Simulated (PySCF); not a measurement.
**B3LYP/STO-3G run of LiI (SMILES [Li][I])**

Aim: the vertical singlet–triplet gap of LiI at B3LYP/STO-3G, from 2 runs. 

Program for the calculation: PySCF 2.14.0.

18 further runs of the same task are left out: 5 that didn't finish, 13 set aside as unsound or not needed.

### 1 The structure to begin with

LiI: 2 atoms, total charge 0, spin state singlet. As SMILES, `[Li][I]`. The bond length is the measured one.

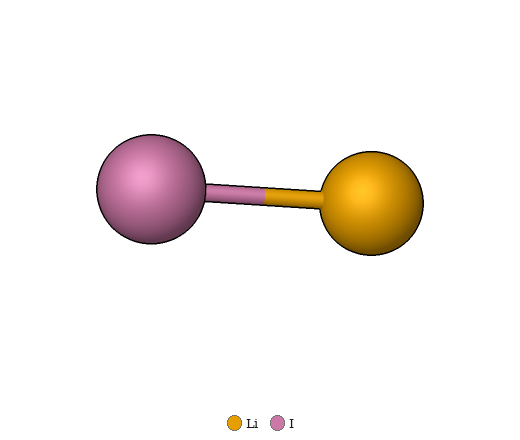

Viewed from a chosen angle; lithium amber, iodine pink.

### 2 The energy at B3LYP/STO-3G

Input file calc.py:

```python
# Lithium Iodide
from pyscf import gto, dft

system = gto.M(
    atom='''
Li     0.000000     0.000000     0.000000
I      0.000000     0.000000     2.391924
''',
    basis='sto-3g',
    verbose=3,
    spin=0,
    max_memory=1860,
)

ks = dft.RKS(system, xc='b3lyp')
ks.conv_tol = 1e-10
ks.grids.level = 5
ks.kernel()
if not ks.converged:
    ks = ks.newton().run(ks.mo_coeff, ks.mo_occ)

e_final = ks.e_tot
print('Final energy', e_final)
```

Started as:

```
$ OMP_NUM_THREADS=1 python calc.py
```

Log:

```text
converged SCF energy = -6860.3370927044
Final energy -6860.337092704399
```

Wall time 1.9 s (1 thread of Arm Neoverse V2, shared host); peak memory 0.22 GiB.

### 3 The triplet, same level

Input file job.py:

```python
from pyscf import gto, dft

system = gto.M(
    atom=[
    ('Li', (0.000000, 0.000000, 0.000000)),
    ('I', (0.000000, 0.000000, 2.391924)),
],
    basis='sto-3g',
    spin=2,
    verbose=3,
    max_memory=1860,
    charge=0,
)

mf = dft.UKS(system, xc='b3lyp')
mf.conv_tol = 1e-10
mf.grids.level = 5
mf.kernel()
if not mf.converged:
    mf = mf.newton().run(mf.mo_coeff, mf.mo_occ)

e_final = mf.e_tot
print('E = %.10f Eh' % e_final)
```

Started as:

```
$ OMP_NUM_THREADS=1 python job.py
```

Log:

```text
WARN: HOMO -0.18114578158553 >= LUMO -0.58495822066921

WARN: HOMO -0.0600196885828213 >= LUMO -0.176192858491193

WARN: HOMO -0.0439342989209182 >= LUMO -0.208578492780721

WARN: HOMO -0.0450955667735628 >= LUMO -0.207231760993463

WARN: HOMO -0.0448843368523192 >= LUMO -0.207501722499337

WARN: HOMO -0.0448843278647438 >= LUMO -0.207501629415052

WARN: HOMO -0.044884411951048 >= LUMO -0.207501445763283

converged SCF energy = -6860.19819361153  <S^2> = 2.0002906  2S+1 = 3.0001937
E = -6860.1981936115 Eh
```

Wall time 2.7 s (1 thread of Arm Neoverse V2, shared host); peak memory 0.22 GiB.

### 4 Results

Level: B3LYP/STO-3G.

| quantity | value |
| --- | --- |
| singlet: total energy | -6860.33709 Eh |
| singlet: dipole moment | 4.11 D |
| singlet: HOMO energy | -4.54 eV |
| singlet: LUMO energy | -0.67 eV |
| singlet: HOMO–LUMO gap | 3.87 eV |
| triplet: total energy | -6860.19819 Eh |
| triplet: dipole moment | 5.67 D |
| triplet: HOMO energy (highest over α and β) | -1.22 eV |
| triplet: ⟨S²⟩ | 2.000 |
| vertical energy of the triplet above the singlet | 3.780 eV |

**Reading.** At this shape the triplet lies 3.78 eV (365 kJ/mol) above the singlet. In a minimal basis such a difference can be off by several eV, whatever the method. Relativity is left out (singlet) although the molecule holds a heavy atom. Relativity is left out (triplet) although the molecule holds a heavy atom.
